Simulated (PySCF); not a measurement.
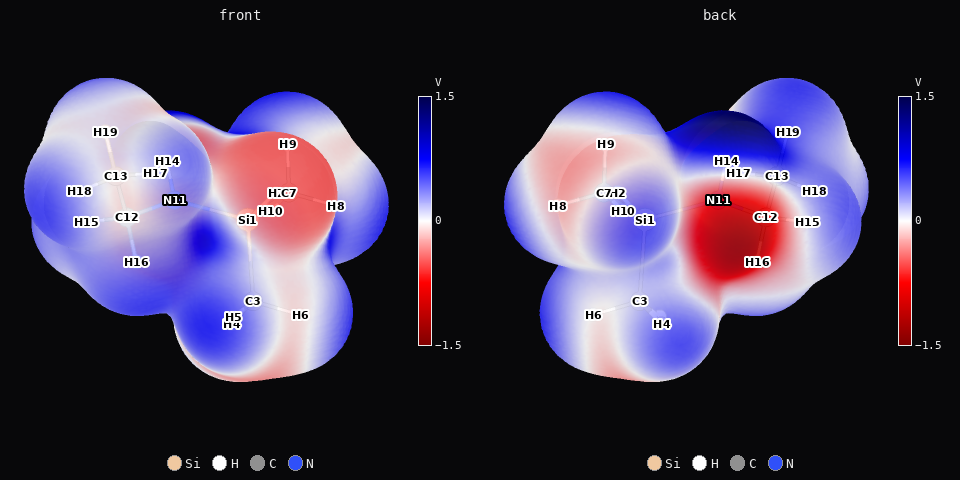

Figure. C₄H₁₃NSi (SiHMe2(NHEt)). The electrostatic potential painted on the density surface at 0.002 e/bohr³, seen from the front and from behind; the colour scale runs from red (negative) to blue (positive).

Geometry: PBE0-D3(BJ)/def2-SVP.

Theory: PySCF 2.14.0, PBE0/pcSseg-1, SCF density, gas phase, non-relativistic.

Input

```
{"job": {"kind": "nmr", "xc": "PBE0", "basis": "pcSseg-1"}, "charge": 0, "multiplicity": 1}
Si     0.294393     0.967184     0.187492
H      0.069199     1.129906     1.669938
C      2.114125     0.574693    -0.052204
H      2.337814     0.387438    -1.114010
H      2.423500    -0.310118     0.525624
H      2.731662     1.420757     0.288962
C     -0.189141     2.576877    -0.645273
H      0.421904     3.409868    -0.263824
H     -1.244532     2.827223    -0.452701
H     -0.044943     2.512946    -1.734967
N     -0.663977    -0.291896    -0.537511
C     -0.516514    -1.705524    -0.271246
C     -1.328416    -2.219332     0.910875
H     -1.609702    -0.037505    -0.805939
H     -0.780289    -2.285193    -1.175530
H      0.552904    -1.914858    -0.097962
H     -1.045401    -1.698830     1.839296
H     -1.179516    -3.300386     1.062721
H     -2.405830    -2.049801     0.750849
```

Run with:

```sh
OMP_NUM_THREADS=1 python probes_run.py task.json out
```

Which sites attract a positive test charge, and which a negative one?

Answer. A positive charge is drawn to the negative regions and a negative charge to the positive ones. The most negative region (about −1.2 V, or −28 kcal/mol for a unit charge) lies over N11, the most positive (about +1.4 V, or +32 kcal/mol for a unit charge) over H14. N11 is a likely acceptor of a hydrogen bond.

What dipole moment does the calculation give?

Answer. Its dipole moment is 0.64 D.

Run time: the PBE0/pcSseg-1 NMR shielding run behind this (19 atoms in its input) took 46 s (wall time) on one thread of AMD EPYC, with a peak memory of 1.1 GiB. The host was shared with other jobs.
